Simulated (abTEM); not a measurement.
# CsCdCl₃: tilting the beam through the 110 reflection

CsCdCl₃, cubic, space group Pm3̄m (No. 221), with a = 5.314 Å. A beam of 200 keV electrons is tilted in steps through the Bragg condition of 110 (1.0 on the axis, a tilt of 3.34 mrad), in a multislice simulation (abTEM) with the atoms at rest. It is also turned 55 mrad off the zone axis [001], so that at the Bragg condition 74 % or more of the intensity stays in the row of reflections through the direct beam and 110.

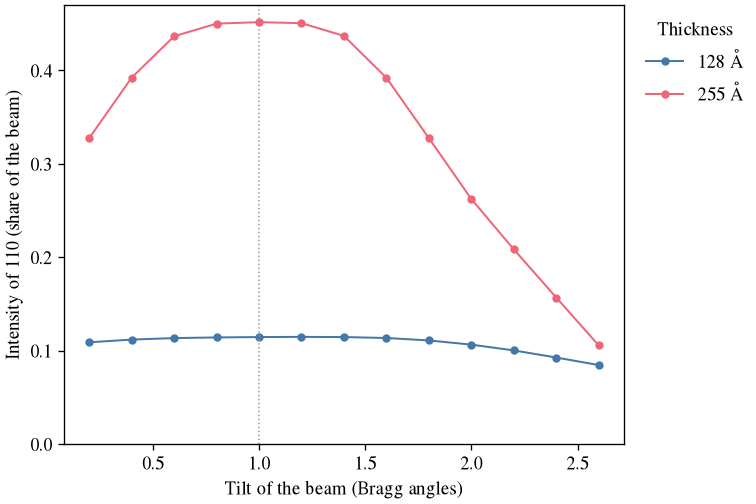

Behind 128 Å the curve is a single broad hump of 11 %. Behind 255 Å the highest value shown is 45 %, at 0.8, 1.0 and 1.2 Bragg angles. The potential includes the change by bonding. With free atoms alone the curve for 255 Å would differ by up to 6 % of its highest value; such differences let electron diffraction measure bonding. The structure is taken as given: this run doesn't tell whether it is the form that the compound takes at room conditions.

Measured cost: 22 s on 1 thread of AMD EPYC 7B13 (Zen 3), shared host (abTEM, rocking curves, CsCdCl3).
